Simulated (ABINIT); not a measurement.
# Excitons of Cl (Cmce): kernels and approximations

Wanted: excitons and ε₂ of Cl (Cmce), with cost.

Method: PBE and many-body steps on it, plane waves, in ABINIT 10.8.3.

**1. The starting structure**

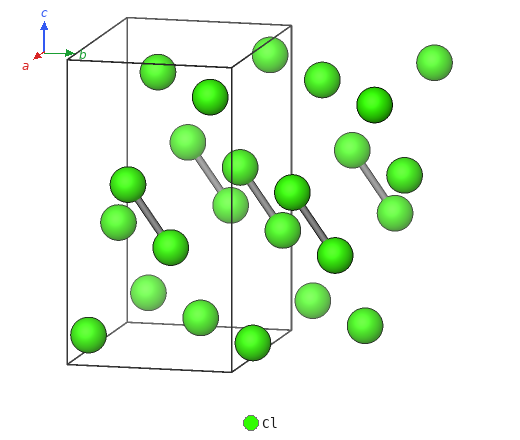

Start, viewed slightly off an axis; chlorine green. 1×2×1 cells are drawn. This picture shows the conventional cell, with its axes. Bonds to atoms that aren't drawn are left out. Some periodic images of atoms are drawn too.

The cell and positions come from the Crystallography Open Database and are kept as given unless a step says otherwise.

**2. Empty states on the mesh, 4×4×2 mesh, 183 bands**

This step: ABINIT 10.8.3; DFT, PBE, plane waves, norm-conserving pseudopotentials.

The sums over transitions need many empty states on a uniform mesh; this step solves for them.

File run.abi:

```
acell 3*1.0 Angstrom
rprim 
  3.145000000000 -2.250000000000 0.000000000000
  3.145000000000 2.250000000000 0.000000000000
  0.000000000000 0.000000000000 8.210000000000
ntypat 1
znucl 17
natom 4
typat 1 1 1 1
xred 
  0.870000000000 0.130000000000 0.100000000000
  0.630000000000 0.370000000000 0.600000000000
  0.130000000000 0.870000000000 0.900000000000
  0.370000000000 0.630000000000 0.400000000000
pp_dirpath "pseudos"
pseudos "Cl.upf"
ecut 25
ngkpt 4 4 2
nshiftk 1
shiftk 0 0 0
kptopt 1
chksymbreak 0
irdden 1
istwfk *1
nband 183
prtvol 0
optdriver 6
gwr_task "HDIAGO"
paral_kgb 0
occopt 1
indata_prefix "in"
outdata_prefix "out"
tmpdata_prefix "tmp"
```

On the command line:

```sh
> OMP_NUM_THREADS=1 mpirun -n 4 abinit run.abi > log
```

Log:

```text
.Version 10.8.3 of ABINIT. v10.8.2 released Aug 2026.

 Symmetries : space group Cm c a (# 64); Bravais oC (1-face-center ortho.)
[... echo of the input left out ...]
== DATASET  1 ==================================================================
-   mpi_nproc: 4, omp_nthreads: 1 (-1 if OMP is not activated)

--- !DatasetInfo
iteration_state: {dtset: 1, }
dimensions: {natom: 4, nkpt: 14, mband: 183, nsppol: 1, nspinor: 1, nspden: 1, mpw: 4726, }
cutoff_energies: {ecut:  25.0, pawecutdg:  -1.0, }
[...]
Indirect band gap semiconductor
 Fundamental gap:     2.469 (eV)
   VBM:    -0.824 (eV) at k: [ 5.0000E-01,  5.0000E-01,  0.0000E+00]
   CBM:     1.645 (eV) at k: [ 0.0000E+00,  0.0000E+00,  0.0000E+00]
 Direct gap:         2.525 (eV) at k: [ 0.0000E+00,  0.0000E+00,  0.0000E+00]

== END DATASET(S) ==============================================================
================================================================================

 -outvars: echo values of variables after computation  --------
           etotal      0.0000000000E+00
            nband         183
             nkpt          14
          spgroup          64
 [... the other variables as echoed above ...]

 Calculation completed.
```

Wall time 4.4 min (4 MPI ranks of Arm Neoverse V1, shared host); peak memory 4.9 GiB; 18 min of CPU time.

This step gave:

```yaml
gap: 2.469 eV
k_of_the_valence_top: 0.5, 0.5, 0
k_of_the_conduction_bottom: 0, 0, 0
least_direct_gap: 2.525 eV
k_points_computed: 14
lowest_point_of_the_top_converged_band_above_the_valence_top: 67.9267 eV
```

On this mesh the gap is 2.469 eV.

The density comes from a self-consistent run that is not shown.

**3. Screening, 4×4×2 mesh, 175 bands, screening to 119.7 eV**

The RPA dielectric matrix is built and inverted for each q.

This step: RPA screening on PBE, plane waves, norm-conserving pseudopotentials.

run.abi: that of step 2 with these lines changed.

```diff
@@ -22,10 +22,11 @@
 chksymbreak 0
-irdden 1
 istwfk *1
-nband 183
-prtvol 0
-optdriver 6
-gwr_task "HDIAGO"
-paral_kgb 0
 occopt 1
+irdwfk 1
+optdriver 3
+nband 175
+ecuteps 4.4
+inclvkb 2
+awtr 1
+symchi 1
 indata_prefix "in"
```

Log:

```text
.Version 10.8.3 of ABINIT. v10.8.2 released Aug 2026.

 Symmetries : space group Cm c a (# 64); Bravais oC (1-face-center ortho.)
[... echo of the input left out ...]
== DATASET  1 ==================================================================
-   mpi_nproc: 4, omp_nthreads: 1 (-1 if OMP is not activated)

--- !DatasetInfo
iteration_state: {dtset: 1, }
dimensions: {natom: 4, nkpt: 14, mband: 175, nsppol: 1, nspinor: 1, nspden: 1, mpw: 4726, }
cutoff_energies: {ecut:  25.0, pawecutdg:  -1.0, }
[...]
--------------------------------------------------------------------------------
[... chi0 elements left out ...]
 For q-point:  0.000010 0.000020 0.000030
  dielectric constant =   2.8168
  dielectric constant without local fields =   3.4609

  Average fulfillment of the sum rule on Im[epsilon] for q-point    1 :     75.56  [%]
[... wings left out ...]
  q-point number  2        q = ( 0.250000, 0.000000, 0.000000) [r.l.u.]
--------------------------------------------------------------------------------
[... chi0 elements left out ...]
  Average fulfillment of the sum rule on Im[epsilon] for q-point    2 :     78.47  [%]

 [... 12 further q-points ...]
```

It took 2.5 min on 4 MPI ranks; peak memory 1.9 GiB; 9.9 min of CPU time.

Numbers from this step:

```
ε∞ with local fields, on this mesh, along the program's q direction : 2.817
the same without local fields                                       : 3.461
plasma frequency                                                    : 18.23 eV
plane waves in the screening matrix                                 : 335
```

Local fields lower ε∞ by 19 %. On a Γ-centred mesh this coarse the value itself is usually too large, while a short band sum pulls it down.

**4. Self-energy, 4×4×2 mesh, 175 bands, screening to 119.7 eV**

The self-energy is evaluated for the states that the input lists, and the levels follow from it, in one-shot runs by the linearised quasiparticle equation.

This step: G0W0 on PBE, plane waves, norm-conserving pseudopotentials.

run.abi: that of step 3 with these lines changed.

```diff
@@ -25,8 +25,17 @@
 irdwfk 1
-optdriver 3
+optdriver 4
 nband 175
+gwcalctyp 0
+ecutsigx 25
+symsigma 1
+nkptgw 2
+kptgw 
+  0.5000000000 0.5000000000 0.0000000000
+  0.0000000000 0.0000000000 0.0000000000
+bdgw 
+  13 16
+  13 16
 ecuteps 4.4
-inclvkb 2
-awtr 1
-symchi 1
+irdscr 1
+ppmodel 1
 indata_prefix "in"
```

Log:

```text
.Version 10.8.3 of ABINIT. v10.8.2 released Aug 2026.

 Symmetries : space group Cm c a (# 64); Bravais oC (1-face-center ortho.)
[... echo of the input left out ...]
== DATASET  1 ==================================================================
-   mpi_nproc: 4, omp_nthreads: 1 (-1 if OMP is not activated)

--- !DatasetInfo
iteration_state: {dtset: 1, }
dimensions: {natom: 4, nkpt: 14, mband: 175, nsppol: 1, nspinor: 1, nspden: 1, mpw: 4726, }
cutoff_energies: {ecut:  25.0, pawecutdg:  -1.0, }
[...]
Band     E0 <VxcDFT>   SigX SigC(E0)      Z dSigC/dE  Sig(E)    E-E0       E
[...]
15   1.645 -13.980  -8.981  -3.024   0.795  -0.258 -12.410   1.570   3.215
       16   2.208 -14.626  -9.222  -3.210   0.787  -0.270 -12.899   1.728   3.935

== END DATASET(S) ==============================================================
================================================================================

 -outvars: echo values of variables after computation  --------
           etotal      0.0000000000E+00
            nband         175
             nkpt          14
          spgroup          64
 [... the other variables as echoed above ...]

 Calculation completed.
```

Run time: 29 s. Hardware: 4 MPI ranks; peak memory 1.9 GiB.

Numbers from this step:

```yaml
g0w0_gap_on_the_points_computed: 5.596 eV
starting_gap_on_the_mesh: 2.469 eV
k_of_the_valence_top: 0.5, 0.5, 0
k_of_the_conduction_bottom: 0, 0, 0
least_direct_g0w0_gap_on_the_computed_points: 5.647 eV
```

The gap on the mesh goes from 2.47 eV to 5.60 eV, a correction of +3.13 eV.

The gap opens by 3.127 eV; the next steps shift the empty bands rigidly by 3.127 eV.

**5. Excitons**

Light makes an electron and a hole together. The Bethe-Salpeter equation adds their screened attraction and their exchange, in a window of bands around the gap.

This step: Bethe-Salpeter equation on PBE with a scissors shift, plane waves, norm-conserving pseudopotentials.

run.abi: that of step 4 with these lines changed.

```diff
@@ -25,17 +25,17 @@
 irdwfk 1
-optdriver 4
-nband 175
-gwcalctyp 0
-ecutsigx 25
-symsigma 1
-nkptgw 2
-kptgw 
-  0.5000000000 0.5000000000 0.0000000000
-  0.0000000000 0.0000000000 0.0000000000
-bdgw 
-  13 16
-  13 16
-ecuteps 4.4
+optdriver 99
+bs_calctype 1
+mbpt_sciss 3.127 eV
+bs_loband 5
+nband 18
+bs_exchange_term 1
+bs_coulomb_term 11
+bs_coupling 0
+bs_algorithm 1
+bs_freq_mesh 0 12 0.1 eV
+zcut 0.15 eV
+ecuteps 4
+ecutwfn 12.5
+inclvkb 2
 irdscr 1
-ppmodel 1
 indata_prefix "in"
```

Log:

```text
.Version 10.8.3 of ABINIT. v10.8.2 released Aug 2026.

 Symmetries : space group Cm c a (# 64); Bravais oC (1-face-center ortho.)
[... echo of the input left out ...]
== DATASET  1 ==================================================================
-   mpi_nproc: 4, omp_nthreads: 1 (-1 if OMP is not activated)

--- !DatasetInfo
iteration_state: {dtset: 1, }
dimensions: {natom: 4, nkpt: 14, mband: 18, nsppol: 1, nspinor: 1, nspden: 1, mpw: 1671, }
cutoff_energies: {ecut:  12.5, pawecutdg:  -1.0, }
electrons: {nelect:   2.80000000E+01, charge:   0.00000000E+00, occopt:   1.00000000E+00, tsmear:   1.00000000E-02, }

 Exciton: Calculation of dielectric properties by solving the Bethe-Salpeter equation
 in frequency domain and reciprocal space on a transitions basis set.
 Based on a program developed by L. Reining, V. Olevano, F. Sottile,
 S. Albrecht, and G. Onida. Incorporated in ABINIT by M. Giantomassi.

.Using double precision arithmetic ; gwpc =  8

[... cell and pseudopotentials left out ...]
--------------------------------------------------------------------------------

 ==== K-mesh for the wavefunctions ====
 Number of points in the irreducible wedge :    14
[... list of points left out ...]
 Together with  8 symmetry operations and time-reversal symmetry
 yields    32 points in the full Brillouin Zone.

 ==== Q-mesh for the screening function ====
 Number of points in the irreducible wedge :    14
[... list of points left out ...]
 Together with  8 symmetry operations and time-reversal symmetry
 yields    32 points in the full Brillouin Zone.

 vcoul_init : cutoff-mode = AUXILIARY_FUNCTION
 q-points for optical limit:   1
     1)      0.000010    0.000020    0.000030
 setmesh: FFT mesh size selected  =    20x   20x   40
          total number of points  =        16000

 ==== Fundamental parameters for the solution of the Bethe-Salpeter equation: ====
 Algorithm: Direct diagonalization.
 Dimension of the v, W matrices,  npweps  = 299
 Cutoff for the wavefunctions,    npwwfn  = 1671
 Number of k-points in the IBZ,   nkibz   = 14
 Highest empty band included,     nband   = 18
 === Spin UP ===
 Number of resonant transitions          1280
 Lowest occupied state                   5
 Highest occupied state                  14
 Lowest unoccupied state                 15
 Highest unoccupied state                18
 Minimum frequency [eV]           Emin    =   0.00
 Maximum frequency [eV]           Emax    =  12.00
 Frequency step [eV]              dE      =   0.10
 Lorentzian broadening [eV]       eta     =   0.15
 RPA L0 with KS energies and KS wavefunctions
 Scissors operator energy [eV] =          3.13
 Local fields effects (v term) included
 Excitonic effects (W term) included
 Full W_GG' included
 W is read from an external SCR file
 Resonant-only calculation (Hermitian case)

 Calculating epsilon_Macro(q-->0,w), along the following directions:
 q = (  1.100729  0.000000  0.000000) [r.l.u.]
 q = (  0.000000  1.100729  0.000000) [r.l.u.]
 q = (  0.000000  0.000000  2.469233) [r.l.u.]
 q = (  0.945888  0.945888  0.000000) [r.l.u.]
 q = ( -0.676708  0.676708  0.000000) [r.l.u.]
 q = (  0.000000  0.000000  2.469233) [r.l.u.]
 Number of electrons calculated from density =   27.9938; Expected =   28.0000
 average of density, n =  0.035702
 r_s =    1.8840
 omega_plasma =   18.2264 [eV]

. Writing resonant excitonic Hamiltonian on file out_BSR; file size=   0.01 [Gb].
 Direct diagonalization of the resonant excitonic Hamiltonian, Matrix size= 1280
. Using LAPACK sequential version.
 Excitonic eigenvalues in eV up to n=   32
   3.37564   3.38465   3.55199   3.64268   4.65914   4.69354   4.73963   4.74422
   4.75261   4.78830   4.79731   4.82655   4.83528   4.84070   4.85816   4.88268
   4.89056   4.89701   4.91541   4.91654   4.93559   4.94769   4.95127   4.95186
   4.95841   4.96278   4.96488   4.97707   4.97790   4.98257   4.99528   4.99944

 First excitonic eigenvalue=    3.38 [eV]
 Last  excitonic eigenvalue=   16.94 [eV]

 GW  direct gap       5.65  0.00 [eV]
 EXC direct gap       3.38  0.00 [eV]
 EXC binding energy   2.28  0.00 [eV]

 Excitonic eigenvalues up to the GW energy gap [eV]
  1 (  3.38  0.00)
  2 (  3.38  0.00)
  3 (  3.55  0.00)
  4 (  3.64  0.00)
  5 (  4.66  0.00)
  6 (  4.69  0.00)
[...]
218 (  5.64  0.00)
219 (  5.64  0.00)
220 (  5.65  0.00)

 Macroscopic dielectric function:
 omega [eV] <KS_RPA_nlf>  <GW_RPA_nlf>  <BSE>
   0.0000   2.8187   0.0000   2.1146   0.0000   2.2159   0.0000
   0.1000   2.8198   0.0033   2.1148   0.0005   2.2161   0.0008
   0.2000   2.8230   0.0066   2.1153   0.0010   2.2169   0.0016
   0.3000   2.8285   0.0099   2.1162   0.0015   2.2183   0.0025
   0.4000   2.8362   0.0134   2.1173   0.0020   2.2202   0.0033
   0.5000   2.8463   0.0171   2.1188   0.0025   2.2227   0.0042
   0.6000   2.8588   0.0210   2.1207   0.0031   2.2257   0.0050
   0.7000   2.8741   0.0252   2.1229   0.0036   2.2294   0.0059
   0.8000   2.8921   0.0297   2.1255   0.0041   2.2336   0.0068
   0.9000   2.9133   0.0347   2.1284   0.0047   2.2384   0.0078

 Writing KS-RPA macroscopic dielectric function without local fields to file: out_RPA_NLF_MDF
 Writing GW-RPA macroscopic dielectric function without local fields to file: out_GW_NLF_MDF
 Writing EXC Macroscopic dielectric function to file: out_EXC_MDF

== END DATASET(S) ==============================================================
================================================================================

 -outvars: echo values of variables after computation  --------
           etotal      0.0000000000E+00
            nband          18
             nkpt          14
          spgroup          64
 [... the other variables as echoed above ...]

 Calculation completed.
```

It took 54 s on 4 MPI ranks; peak memory 0.65 GiB; 3.6 min of CPU time.

Numbers from this step:

```yaml
direct_gap_of_the_transition_levels: 5.652 eV
transitions_in_the_window: 1280
first_strong_exciton_over_a_fiftieth_of_the_strongest_listed: 4.659 eV
lowest_state: 3.376 eV
binding_of_the_lowest_state_below_the_direct_gap: 2.276 eV
coulomb_term_of_one_mesh_cell: 0.9371 eV
```

The lowest state lies at 3.376 eV, 2.276 eV under the direct gap.

Lines within 3 meV are set at the lowest of them, and the highest group, which the list may cut short, is left out; lines within 3 meV are set at the lowest of them, and the highest group, which the list may cut short, is left out. Exciton lines, with heights relative to the strongest:

```tsv
position (eV)	oscillator strength, relative
3.376	0.2
3.385	0.1
3.552	0.0
3.643	0.1
4.659	4.0
4.694	0.1
4.740	0.3
4.744	0.2
4.753	0.3
4.788	1.2
4.797	2.1
4.827	100
4.835	14
4.841	33
```

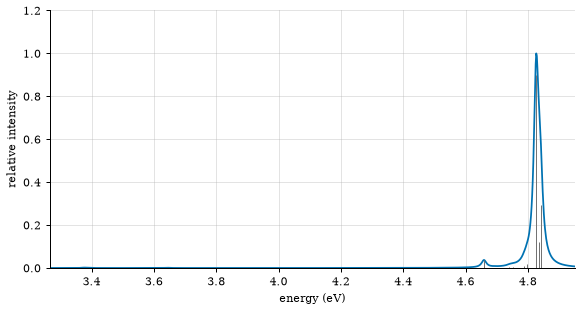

The exciton spectrum, broadened with Lorentzians of width 0.018 eV; bars mark the lines.

The ε₂ has structure finer than the step of the table below, so its rows give means over 0.5 eV, whole bins alone (the curve runs from 0 to 11.9 eV). Peaks (eV: height): BSE 4.90: 4.76, 7.20: 1.44; no electron-hole interaction 6.00: 3.87, 8.70: 1.44, 10.80: 7.49; Kohn-Sham, no shift 2.90: 3.77, 5.30: 1.46, 7.70: 7.58, 10.40: 1.67.

Mean over the three Cartesian directions of q; broadening 0.15 eV; transition window only. Limits: finite bands, cutoff and mesh; coarse k mesh. ε₂ against photon energy; means over each step:

```tsv
photon energy (eV)	BSE	no electron-hole interaction	Kohn-Sham, no shift
0.5	0.00403	0.00242	0.0166
1.0	0.00851	0.00502	0.0393
1.5	0.0140	0.00795	0.0818
2.0	0.0214	0.0115	0.208
2.5	0.0328	0.0160	1.27
3.0	0.0534	0.0222	3.43
3.5	0.0982	0.0317	1.71
4.0	0.224	0.0476	0.355
4.5	1.28	0.0795	0.242
5.0	3.92	0.167	0.783
5.5	1.75	0.719	1.40
6.0	0.379	3.24	1.05
6.5	0.233	2.33	0.529
7.0	0.892	0.512	1.34
7.5	0.992	0.233	4.73
8.0	0.653	0.551	3.77
8.5	0.334	1.37	1.44
9.0	0.421	1.19	1.38
9.5	0.485	0.615	1.37
10.0	0.763	0.930	0.889
10.5	1.52	3.53	1.40
11.0	1.99	4.96	1.14
11.5	2.63	1.69	0.858
```

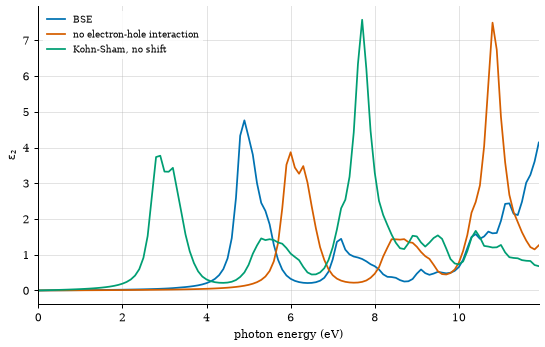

ε₂ against photon energy.

**6. Triplet (no exchange term)**

run.abi: that of step 5 with these lines changed.

```diff
@@ -28,5 +28,5 @@
 mbpt_sciss 3.127 eV
-bs_loband 5
-nband 18
-bs_exchange_term 1
+bs_loband 7
+nband 16
+bs_exchange_term 0
 bs_coulomb_term 11
@@ -34,3 +34,3 @@
 bs_algorithm 1
-bs_freq_mesh 0 12 0.1 eV
+bs_freq_mesh 0 10 0.1 eV
 zcut 0.15 eV
```

Log:

```text
.Version 10.8.3 of ABINIT. v10.8.2 released Aug 2026.

 Symmetries : space group Cm c a (# 64); Bravais oC (1-face-center ortho.)
[... echo of the input left out ...]
== DATASET  1 ==================================================================
-   mpi_nproc: 4, omp_nthreads: 1 (-1 if OMP is not activated)

--- !DatasetInfo
iteration_state: {dtset: 1, }
dimensions: {natom: 4, nkpt: 14, mband: 16, nsppol: 1, nspinor: 1, nspden: 1, mpw: 1671, }
cutoff_energies: {ecut:  12.5, pawecutdg:  -1.0, }
electrons: {nelect:   2.80000000E+01, charge:   0.00000000E+00, occopt:   1.00000000E+00, tsmear:   1.00000000E-02, }

 Exciton: Calculation of dielectric properties by solving the Bethe-Salpeter equation
 in frequency domain and reciprocal space on a transitions basis set.
 Based on a program developed by L. Reining, V. Olevano, F. Sottile,
 S. Albrecht, and G. Onida. Incorporated in ABINIT by M. Giantomassi.

.Using double precision arithmetic ; gwpc =  8

[... cell and pseudopotentials left out ...]
--------------------------------------------------------------------------------

 ==== K-mesh for the wavefunctions ====
 Number of points in the irreducible wedge :    14
[... list of points left out ...]
 Together with  8 symmetry operations and time-reversal symmetry
 yields    32 points in the full Brillouin Zone.

 ==== Q-mesh for the screening function ====
 Number of points in the irreducible wedge :    14
[... list of points left out ...]
 Together with  8 symmetry operations and time-reversal symmetry
 yields    32 points in the full Brillouin Zone.

 vcoul_init : cutoff-mode = AUXILIARY_FUNCTION
 q-points for optical limit:   1
     1)      0.000010    0.000020    0.000030
 setmesh: FFT mesh size selected  =    20x   20x   40
[...]
average of density, n =  0.035702
 r_s =    1.8840
 omega_plasma =   18.2264 [eV]

. Writing resonant excitonic Hamiltonian on file out_BSR; file size=   0.00 [Gb].
 Direct diagonalization of the resonant excitonic Hamiltonian, Matrix size= 512
. Using LAPACK sequential version.
 Excitonic eigenvalues in eV up to n=   32
   2.59653   2.60947   2.80671   2.83026   4.64308   4.65904   4.67828   4.68514
   4.71979   4.75641   4.75934   4.77036   4.78915   4.79502   4.80031   4.81981
   4.82873   4.84717   4.85761   4.86418   4.89397   4.89884   4.91283   4.92642
   4.94636   4.94836   4.95342   4.96033   4.96463   4.96930   4.98301   4.98558

 First excitonic eigenvalue=    2.60 [eV]
 Last  excitonic eigenvalue=    8.89 [eV]

 GW  direct gap       5.65  0.00 [eV]
 EXC direct gap       2.60  0.00 [eV]
 EXC binding energy   3.06  0.00 [eV]

 Excitonic eigenvalues up to the GW energy gap [eV]
  1 (  2.60  0.00)
  2 (  2.61  0.00)
  3 (  2.81  0.00)
[...]
223 (  5.64  0.00)
224 (  5.65  0.00)

 Macroscopic dielectric function:
 omega [eV] <KS_RPA_nlf>  <GW_RPA_nlf>  <BSE>
   0.0000   2.0343   0.0000   1.5416   0.0000   1.6754   0.0000
   0.1000   2.0352   0.0029   1.5418   0.0004   1.6757   0.0007
   0.2000   2.0381   0.0059   1.5421   0.0007   1.6764   0.0015
[...]
0.8000   2.1004   0.0269   1.5497   0.0031   1.6914   0.0062
   0.9000   2.1196   0.0315   1.5519   0.0035   1.6958   0.0070

 Writing KS-RPA macroscopic dielectric function without local fields to file: out_RPA_NLF_MDF
 Writing GW-RPA macroscopic dielectric function without local fields to file: out_GW_NLF_MDF
 Writing EXC Macroscopic dielectric function to file: out_EXC_MDF

== END DATASET(S) ==============================================================
================================================================================

 -outvars: echo values of variables after computation  --------
           etotal      0.0000000000E+00
            nband          16
             nkpt          14
          spgroup          64
 [... the other variables as echoed above ...]

 Calculation completed.
```

It took 11 s on 4 MPI ranks; peak memory 0.56 GiB.

The lowest triplet lies at 2.597 eV; without spin-orbit coupling triplets are dark, so no spectrum is read.

(Part 1 of 3 ends here.)

[Paths, hosts, dates, memory and timing lines, banners, echoed tables and standing remarks are left out of the program output.]

[Logs are printed without paths, hosts, clocks, repeated set-up lines and the standing remarks that a program may print on its own settings, such as how far it seeks lower states.]

[Runs of the session that timed out or met a known fault of the program may be left out.]

[Hosts, paths, dates, database ids (printed as entryN), source tags and the programs' standing remarks are cut or masked in the printed files.]

[G0W0 gaps are taken among the corrected bands and points alone; a level outside them can change the order at an edge.]

[Where the unnamed code stands beside ABINIT at settings called matched, ABINIT's density can come from a denser mesh and the files from another edition; pairs whose starting gaps differed by over 0.03 eV were left out, so agreement reads better than it is.]
